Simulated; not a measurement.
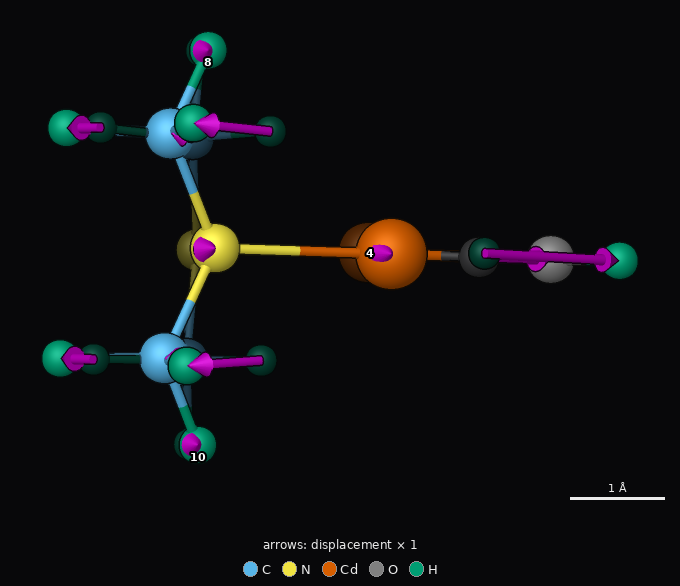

This is a relaxation of C2H7CdNO (coarse preliminary run). The starting structure is drawn faded, the final one solid; purple arrows show the displacements, at their true length. The two geometries are superimposed by the best rigid fit.

The picture is a ball-and-stick view, seen at a tilt.

The start comes from a force field.

These are results of RKS PBE-D4/def2-SVP, not measurements.

The input:
```yaml
crystal:
  periodic: [false, false, false]
  atoms:
    - {symbol: C, position_ang: [0.388700, 1.149000, 0.639200]}
    - {symbol: N, position_ang: [-0.732500, 0.245900, 0.311200]}
    - {symbol: C, position_ang: [-0.420300, -1.082300, 0.791000]}
    - {symbol: Cd, position_ang: [-0.904300, 0.179100, -1.745700]}
    - {symbol: O, position_ang: [-0.067900, -0.197500, -2.640600]}
    - {symbol: H, position_ang: [0.481500, 1.286300, 1.725900]}
    - {symbol: H, position_ang: [1.317600, 0.887300, 0.144900]}
    - {symbol: H, position_ang: [0.099200, 2.212500, 0.234300]}
    - {symbol: H, position_ang: [0.548000, -1.434900, 0.365200]}
    - {symbol: H, position_ang: [-1.208200, -1.781700, 0.574500]}
    - {symbol: H, position_ang: [-0.276900, -1.072100, 1.930800]}
    - {symbol: H, position_ang: [0.852100, -0.446700, -2.296900]}
basis:
  gaussian: {orbitals: def2-SVP}
hamiltonian: {xc: pbe, dispersion: d4}
relax: {f_tol: 0.03, max_steps: 200}
```

Run as
```bash
dft run in.yaml --threads 4 --pin off --events-out ev --progress --plain --max-ram 11315MiB
```

Q: What happened in the run?

A: After 14 accepted moves (15 points after the start) the energy has fallen by 1869.8 kJ/mol. The largest force component goes from 63 to 0.0073 eV/Å. The line search rejected the trial step at point 11 of the run, counted from 0. H12 moves most after the best rigid fit: 1.91 Å. Largest moves by element: H 1.91 Å, O 1.16 Å, Cd 0.66 Å, N 0.43 Å, C 0.31 Å. Among the contacts that change: Cd4–O5 1.281 → 1.982 Å, C1–H8 1.174 → 1.110 Å, N2–Cd4 2.065 → 2.020 Å, C1–H7 1.084 → 1.123 Å. Bond angles that change, for instance: N2–Cd4–O5 130.6° → 170.2°, C1–N2–Cd4 107.7° → 118.7°, C3–N2–Cd4 108.6° → 118.8°. Cost: 24 s on 4 threads of Arm Neoverse V2 (shared host).
